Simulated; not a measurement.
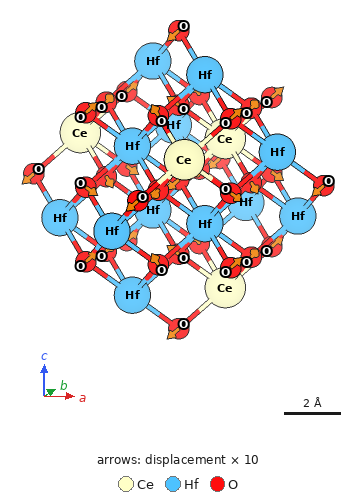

This is a relaxation of crystalline CeHf3O8 (a generated structure, set up in Pm-3m) (coarse preliminary run). The starting structure is drawn; orange arrows show the displacements (the part carried along by the change of the cell is left out), 10 times their true length.

Style: ball-and-stick. Shown: the atoms within 5.8 Å of the atom that moves most (axes of the cell of the calculation), slightly off an axis.

These are results of DFT PBE, scalar-relativistic, plane waves, PAW, not measurements. Settings: plane-wave cutoff 420 eV; k-point mesh 4 × 4 × 4; occupations gaussian; smearing width 0.1 eV; no spin polarisation; cell and atoms relaxed; force threshold 0.04 eV/Å; at most 70 steps.

> Atoms of which element are displaced furthest, and by how much?

Oxygen: up to 0.064 Å, against 0.000 Å for cerium.

> Describe the change and its energy.

The largest moves relative to the cell, 0.064 Å, are those of O atoms. Ce and Hf stay in place. The drawn cell changes as follows: a = b = c 5.452 → 5.190 Å (−4.8 %); the volume changes by −13.7 %. Among the contacts that change: Hf–O 2.361 → 2.227 Å, Ce–O 2.361 → 2.311 Å. The space group stays Pm-3m (No. 221). The energy falls by 2.270 eV per cell of the calculation in 4 accepted moves (6 points after the start). The largest force component goes from 0.73 to 0.0016 eV/Å. The pressure goes from −23.83 to −0.05 GPa. At 2 points the geometry stayed and the basis and grid were re-selected for the new cell (energy shift of 43.4 meV per cell of the calculation at most each time). Cost: 92 s on 1 thread of Intel(R) Xeon(R) Processor @ 2.70GHz, with other jobs on the host, peak memory 0.54 GiB.

Limits of the set-up: 4f states are treated without a Hubbard U.
